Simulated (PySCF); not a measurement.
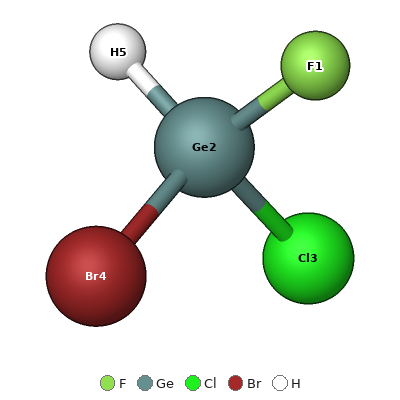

Geometry used (GeHBrClF, SMILES [F][Ge@@H]([Cl])[Br], singlet).

Kohn-Sham orbital energies near the frontier, CAM-B3LYP/def2-SVPD with PySCF 2.14.0, at a PBE0-D3(BJ)/def2-SVP geometry (no frequency check), isolated molecule; empty levels in grey, levels within 0.03 eV side by side.

### Where do the frontier orbitals lie?

HOMO at −10.47 eV, LUMO at −0.69 eV, 9.78 eV apart.

### On which atoms do HOMO and LUMO mostly sit?

HOMO: Br4 81 %, Cl3 13 %, Ge2 5 %. LUMO: Br4 34 %, Ge2 24 %, Cl3 21 % (Löwdin shares).

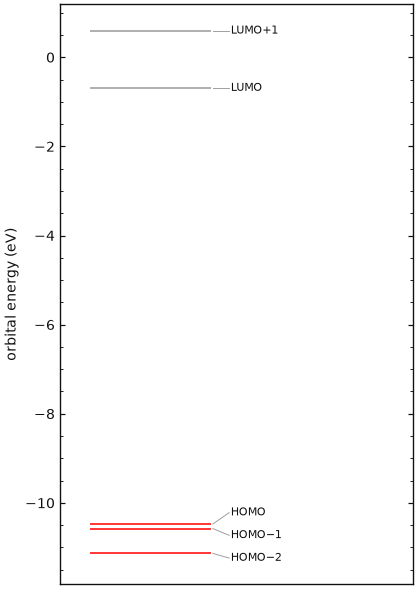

Caveats: spin-orbit coupling is left out, and with Br it can shift these levels and split any degenerate set; empty levels above zero depend strongly on the basis.

Time and hardware: the TDDFT CAM-B3LYP/def2-SVPD run behind this (5 atoms in its input) needed 2.5 min of wall time on one thread of Arm Neoverse N1, with a peak memory of 0.73 GiB. The host was shared, so the time is rough.
